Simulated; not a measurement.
# BiSb3O: one candidate of a structure search

The task: take a trial cell of BiSb3O to zero force and stress.

Program: an electronic-structure code. Level of theory: DFT PBE, scalar-relativistic, plane waves, PAW. These are calculated values, not measurements.

## 1. The structure to begin with

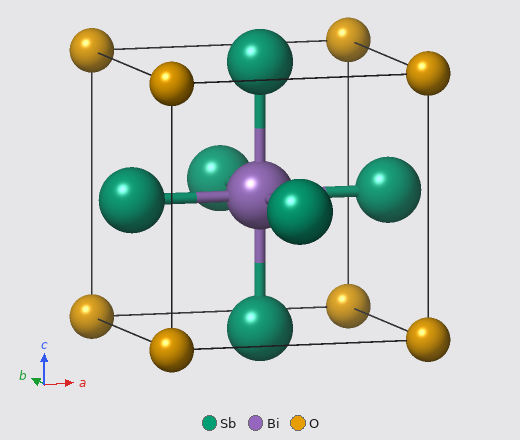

The starting structure, seen slightly off an axis (antimony teal, bismuth purple, oxygen amber). Atoms on the faces are drawn again on the opposite ones.

As a file:

```
Sb Bi O
1.0
     4.72611    0.00000    0.00000
     0.00000    4.72611    0.00000
     0.00000    0.00000    4.72611
Sb Bi O
3 1 1
Direct
  0.50000 0.50000 0.00000
  0.00000 0.50000 0.50000
  0.50000 0.00000 0.50000
  0.50000 0.50000 0.50000
  0.00000 0.00000 0.00000
```

Recipe of the guess: species swapped into a database cell of KZnF3 (Pm-3m, No. 221), with O on the K sites, Bi on the Zn sites and Sb on the F sites. Its size is a rough estimate.

## 2. The guess as it stands, on a coarse mesh

File input.yaml:

```yaml
crystal:
  lattice:
    - [4.72610627, 0.0, 0.0]
    - [0.0, 4.72610627, 0.0]
    - [0.0, 0.0, 4.72610627]
  atoms:
    - { symbol: Sb, position: [0.5, 0.5, 0.0] }
    - { symbol: Sb, position: [0.0, 0.5, 0.5] }
    - { symbol: Sb, position: [0.5, 0.0, 0.5] }
    - { symbol: Bi, position: [0.5, 0.5, 0.5] }
    - { symbol: O, position: [0.0, 0.0, 0.0] }
basis:
  ecutwfc: 420
kpoints:
  mp_grid: { grid: [4, 4, 4] }
hamiltonian:
  xc: pbe
scf:
  occupations: { method: gaussian, width: 0.1 }
  lower_state_search: "off"
output:
  forces: true
  stress: true
  eigenvalues: true
```

Command:

```sh
$ dft run input.yaml --threads 1 --pin off --max-ram 2560MiB --backend cpu --events-out ev --progress --plain --runs-dir out
```

What it wrote, cut to the lines that bear on the results:

```text
Warning: RAYON_NUM_THREADS=1 ignored (pool sized by the plan → 1); use --threads N
[...]
Pseudopotentials: kind: paw
Pseudopotential: Sb, paw, valence charge 15, recommended cutoff 420 eV (normal), Sb.paw
Pseudopotential: Bi, paw, valence charge 15, recommended cutoff 420 eV (normal), Bi.paw
Pseudopotential: O, paw, valence charge 6, recommended cutoff 420 eV (normal), O.paw
Functional definition: PBE
[...]
Crystal: 5 atoms, lattice volume = 105.563 Å³
Basis set: ecut = 420 eV, 2103 PW (Γ), exchange–correlation on 64×64×64 points (8 copies of the dense FFT grid, shifted against one another)
Bands: 40, of which v1, the nominal top of the filled ones, is band 33 counted from 1 (32 counted from 0)
Symmetry: 48 space group operations
[...]
SCF converged after 7 iterations
Free energy (F): -32396.012118 eV
[...]
E sigma→0 (E₀):  -32396.004113 eV
Entropy (-TS):   -0.016010 eV (-3.202 meV/atom)
Fermi energy:    12.697202 eV
[...]
--- Forces (eV/Å), atoms counted from 1 ---
  atom   1  Sb     0.00000000     0.00000000     0.00000000
  atom   2  Sb     0.00000000    -0.00000000    -0.00000000
  atom   3  Sb     0.00000000    -0.00000000     0.00000000
  atom   4  Bi    -0.00000000    -0.00000000     0.00000000
  atom   5  O     -0.00000000     0.00000000     0.00000000
[...]
--- Stress (GPa, compression-positive) ---
       72.517190       0.000000       0.000000
        0.000000      72.517190       0.000000
        0.000000       0.000000      72.517190
  P = ⅓ Tr σ = 72.5172 GPa (725.172 kbar)
--- Band table (eV; the first three rows and the last of 10) ---
[...]
```

Wall time 2.6 s (1 thread of Intel Xeon Platinum 8259CL at 2.50GHz (Skylake/Cascade Lake), shared host); peak memory 0.43 GiB.

The probe gives pressure 72.5 GPa, largest force 0.00 eV/Å, gap on this mesh none (metal). A cheap, loose relaxation comes first.

[end of part 1 of 3]
